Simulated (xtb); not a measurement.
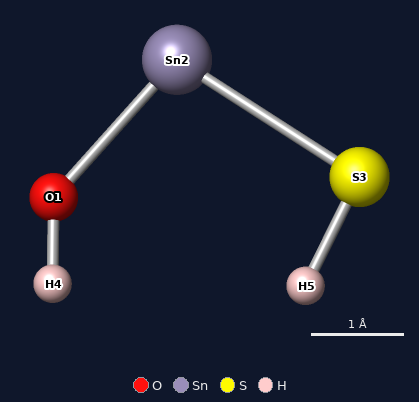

Figure 1. The input geometry (ball-and-stick view, seen at a tilt; atoms are numbered from 1 in the order of the input). Sticks mark near contacts.

## Run report: SnH$_{2}$SO, energy and gradient calculation

System: SnH$_{2}$SO, SMILES [OH][Sn][SH].
Method: GFN2-xTB, GBSA solvent ch2cl2 (xtb 6.7.1 later snapshot).

The geometry was optimised with GFN2-xTB.

Input (input.xyz)
```
5

O     -1.072562    -1.084782    -0.055669
Sn    -1.245323     0.904273    -0.308754
S      1.112254     1.554732     0.008110
H     -0.377827    -1.710963     0.133958
H      1.583458     0.336740     0.222356
```

File detailed.inp
```
$chrg 0
$spin 0
$gbsa
   gbsagrid=extreme
$end
```

Run on 1 thread of Arm Neoverse V1, 24 GiB of memory available, shared host.

Launched with:
```bash
xtb input.xyz --gbsa ch2cl2 --grad --input detailed.inp | tee out.txt
```

Log
```
* xtb version 6.7.1
   ID    Z sym.   atoms
    1    8 O      1
    2   50 Sn     2
    3   16 S      3
    4    1 H      4, 5

           -------------------------------------------------
          |                Calculation Setup                |
           -------------------------------------------------

          program call               : xtb input.xyz --gbsa ch2cl2 --grad --input detailed.inp
          coordinate file            : input.xyz
          omp threads                :                     1

           -------------------------------------------------
          |                 G F N 2 - x T B                 |
           -------------------------------------------------

      * Hamiltonian:
        H0-scaling (s, p, d)           1.850000    2.230000    2.230000
        zeta-weighting                 0.500000
      * Dispersion:
        s8                             2.700000
        a1                             0.520000
        a2                             5.000000
        s9                             5.000000
      * Repulsion:
        kExp                           1.500000    1.000000
        rExp                           1.000000
      * Coulomb:
        alpha                          2.000000
        third order                    shell-resolved
        anisotropic                    true
        a3                             3.000000
        a5                             4.000000
        cn-shift                       1.200000
        cn-exp                         4.000000
        max-rad                        5.000000

      * Solvation model:               GBSA
        Solvent                        ch2cl2
        Parameter file                 internal GFN2-xTB/GBSA
        Dielectric constant                8.9300E+00
        Reference state                gsolv [1 M gas/solution]
        Free energy shift                  4.4408E-03 Eh       2.7867E+00 kcal/mol
        Temperature                        2.9815E+02 K
        Density                            1.3300E+00 kg/L
        Solvent mass                       8.4930E+01 g/mol
        Interaction kernel             Still
        Born radius scaling (c1)           1.4917E+00
        Born radii integrator          GBOBC
        Born offset                        0.0000E+00 a0       0.0000E+00 AA
        H-bond correction              false
        Ion screening                  false
        Surface tension                    1.0000E-05 Eh       1.5569E+01 dyn/cm
        Grid points                              5810 per atom

          ...................................................
          :                      SETUP                      :
          :.................................................:
          :  # basis functions                  26          :
          :  # atomic orbitals                  24          :
          :  # shells                           10          :
          :  # electrons                        18          :
          :  max. iterations                   250          :
          :  Hamiltonian                  GFN2-xTB          :
          :  restarted?                      false          :
          :  GBSA solvation                   true          :
          :  PC potential                    false          :
          :  electronic temp.          300.0000000     K    :
          :  accuracy                    1.0000000          :
          :  -> integral cutoff          0.2500000E+02      :
          :  -> integral neglect         0.1000000E-07      :
          :  -> SCF convergence          0.1000000E-05 Eh   :
          :  -> wf. convergence          0.1000000E-03 e    :
          :  Broyden damping             0.4000000          :
          :  net charge                          0          :
          :  unpaired electrons                  0          :
          ...................................................

 iter      E             dE          RMSdq      gap      omega  full diag
   1     -9.9042119 -0.990421E+01  0.331E+01    1.50       0.0  T
   2    -10.1401724 -0.235960E+00  0.241E+01    6.28       1.0  T
   3    -10.5270047 -0.386832E+00  0.603E+00    4.15       1.0  T
   4    -10.5553145 -0.283098E-01  0.680E+00    3.69       1.0  T
   5    -10.5476875  0.762696E-02  0.304E+00    3.89       1.0  T
   6    -10.5459254  0.176211E-02  0.570E+00    3.08       1.0  T
   7    -10.5475811 -0.165574E-02  0.503E+00    3.14       1.0  T
   8    -10.5619212 -0.143400E-01  0.181E-01    3.58       1.0  T
   9    -10.5618819  0.392514E-04  0.301E-01    3.59       1.0  T
  10    -10.5620627 -0.180837E-03  0.904E-02    3.55       1.0  T
  11    -10.5620738 -0.110440E-04  0.432E-02    3.54       1.0  T
  12    -10.5620745 -0.691137E-06  0.379E-02    3.54       1.2  T
  13    -10.5620760 -0.151796E-05  0.264E-03    3.53      16.9  T
  14    -10.5620760 -0.427833E-08  0.183E-03    3.53      24.5  T
  15    -10.5620760 -0.443551E-08  0.346E-04    3.53     129.3  T
  16    -10.5620760 -0.298609E-09  0.441E-05    3.53    1014.1  T

   *** convergence criteria satisfied after 16 iterations ***

         #    Occupation            Energy/Eh            Energy/eV
      -------------------------------------------------------------
         1        2.0000           -0.8537603             -23.2320
       ...           ...                  ...                  ...
         3        2.0000           -0.6621173             -18.0171
         4        2.0000           -0.5368042             -14.6072
         5        2.0000           -0.4854272             -13.2091
         6        2.0000           -0.4543026             -12.3622
         7        2.0000           -0.4480209             -12.1913
         8        2.0000           -0.4007784             -10.9057
         9        2.0000           -0.3876433             -10.5483 (HOMO)
        10                         -0.2577875              -7.0148 (LUMO)
        11                         -0.1978229              -5.3830
        12                         -0.1833776              -4.9900
        13                         -0.1302850              -3.5452
        14                         -0.1294281              -3.5219
       ...                                ...                  ...
        24                          0.5929850              16.1359
      -------------------------------------------------------------
                  HL-Gap            0.1298558 Eh            3.5336 eV
             Fermi-level           -0.3227154 Eh           -8.7815 eV

 SCC (total)                   0 d,  0 h,  0 min,  0.004 sec
 SCC setup                      ...        0 min,  0.001 sec ( 14.010%)
 Dispersion                     ...        0 min,  0.000 sec (  0.518%)
 classical contributions        ...        0 min,  0.000 sec (  0.114%)
 integral evaluation            ...        0 min,  0.000 sec ( 11.413%)
 iterations                     ...        0 min,  0.002 sec ( 56.490%)
 molecular gradient             ...        0 min,  0.001 sec ( 16.051%)
 printout                       ...        0 min,  0.000 sec (  1.131%)

         :::::::::::::::::::::::::::::::::::::::::::::::::::::
         ::                     SUMMARY                     ::
         :::::::::::::::::::::::::::::::::::::::::::::::::::::
         :: total energy             -10.531390001357 Eh    ::
         :: w/o Gsasa/hb/shift       -10.525348120395 Eh    ::
         :: gradient norm              0.004867790281 Eh/a0 ::
         :: HOMO-LUMO gap              3.533556386751 eV    ::
         ::.................................................::
         :: SCC energy               -10.562075733454 Eh    ::
         :: -> isotropic ES            0.030621307102 Eh    ::
         :: -> anisotropic ES          0.000884889166 Eh    ::
         :: -> anisotropic XC         -0.000172690177 Eh    ::
         :: -> dispersion             -0.002832144053 Eh    ::
         :: -> Gsolv                  -0.010770599875 Eh    ::
         ::    -> Gelec               -0.004728718913 Eh    ::
         ::    -> Gsasa               -0.010482710136 Eh    ::
         ::    -> Ghb                  0.000000000000 Eh    ::
         ::    -> Gshift               0.004440829173 Eh    ::
         :: repulsion energy           0.030685732097 Eh    ::
         :: add. restraining           0.000000000000 Eh    ::
         :: total charge               0.000000000000 e     ::
         :::::::::::::::::::::::::::::::::::::::::::::::::::::

           -------------------------------------------------
          |                Property Printout                |
           -------------------------------------------------

    * Orbital Energies and Occupations

         #    Occupation            Energy/Eh            Energy/eV
      -------------------------------------------------------------
         1        2.0000           -0.8537603             -23.2320
         2        2.0000           -0.6987533             -19.0140
         3        2.0000           -0.6621173             -18.0171
         4        2.0000           -0.5368042             -14.6072
         5        2.0000           -0.4854272             -13.2091
         6        2.0000           -0.4543026             -12.3622
         7        2.0000           -0.4480209             -12.1913
         8        2.0000           -0.4007784             -10.9057
         9        2.0000           -0.3876433             -10.5483 (HOMO)
        10                         -0.2577875              -7.0148 (LUMO)
        11                         -0.1978229              -5.3830
        12                         -0.1833776              -4.9900
        13                         -0.1302850              -3.5452
        14                         -0.1294281              -3.5219
        15                         -0.1075914              -2.9277
        16                         -0.0751246              -2.0442
        17                         -0.0401167              -1.0916
        18                          0.0008974               0.0244
        19                          0.0201510               0.5483
        20                          0.0284993               0.7755
       ...                                ...                  ...
        24                          0.5929850              16.1359
      -------------------------------------------------------------
                  HL-Gap            0.1298558 Eh            3.5336 eV
             Fermi-level           -0.3227154 Eh           -8.7815 eV

     #   Z          covCN         q      C6AA      α(0)
     1   8          1.572    -0.593    25.061     6.755
     2  50          1.639     0.488   439.379    45.087
     3  16          1.795    -0.413   159.345    21.247
     4   1          0.806     0.306     0.704     1.318
     5   1          0.923     0.213     1.035     1.591

 Mol. C6AA /au·bohr⁶  :       1600.937810
 Mol. C8AA /au·bohr⁸  :     122022.321009
 Mol. α(0) /au        :         75.997140

Wiberg/Mayer (AO) data.
largest (>0.10) Wiberg bond orders for each atom

 ---------------------------------------------------------------------------
     #   Z sym  total        # sym  WBO       # sym  WBO       # sym  WBO
 ---------------------------------------------------------------------------
     1   8      2.075 --     2      1.173     4      0.872
     2  50      2.476 --     3      1.216     1      1.173
     3  16      2.145 --     2      1.216     5      0.898
     4   1      0.907 --     1      0.872
     5   1      0.955 --     3      0.898
 ---------------------------------------------------------------------------

Topologies differ in total number of bonds
Writing topology from bond orders to xtbtopo.mol

molecular dipole:
                 x           y           z       tot (Debye)
 q only:       -0.395      -0.016      -0.062
   full:       -1.382       0.092      -0.237       3.572
molecular quadrupole (traceless):
                xx          xy          yy          xz          yz          zz
 q only:        1.073      -8.805      -1.716       1.115      -1.240       0.643
  q+dip:        2.666     -14.697      -2.323       2.258      -2.296      -0.343
   full:        0.662     -16.012      -2.646       1.674      -2.202       1.984

           -------------------------------------------------
          | TOTAL ENERGY              -10.531390001357 Eh   |
          | GRADIENT NORM               0.004867790281 Eh/α |
          | HOMO-LUMO GAP               3.533556386751 eV   |
           -------------------------------------------------

------------------------------------------------------------------------
------------------------------------------------------------------------
 total:
 *  cpu-time:     0 d,  0 h,  0 min,  0.011 sec
 * ratio c/w:     1.000 speedup
 SCF:
 *  cpu-time:     0 d,  0 h,  0 min,  0.004 sec
 * ratio c/w:     1.000 speedup
```

Standard error
```
normal termination of xtb
```

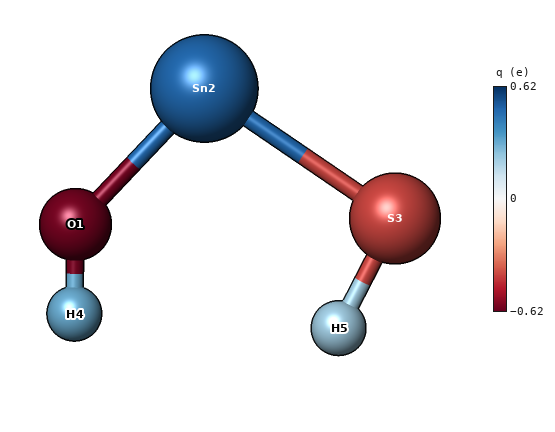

Figure 2. Mulliken charges, as the colour of each atom (ball-and-stick view, seen on its broad side; atoms are numbered from 1 in the order of the input). By element: O −0.59, Sn +0.49, S −0.41 and H +0.21 to +0.31 e.

Key numbers

```tsv
quantity	value
outcome	converged
electrons treated	18
total energy	−10.531390 hartree
dispersion energy	−0.002832 hartree
solvation energy	−0.010771 hartree
basis functions	26
largest force	0.183 eV/Å
HOMO	−10.55 eV
LUMO	−7.01 eV
dipole moment	3.57 D
peak memory	0.073 GiB
```
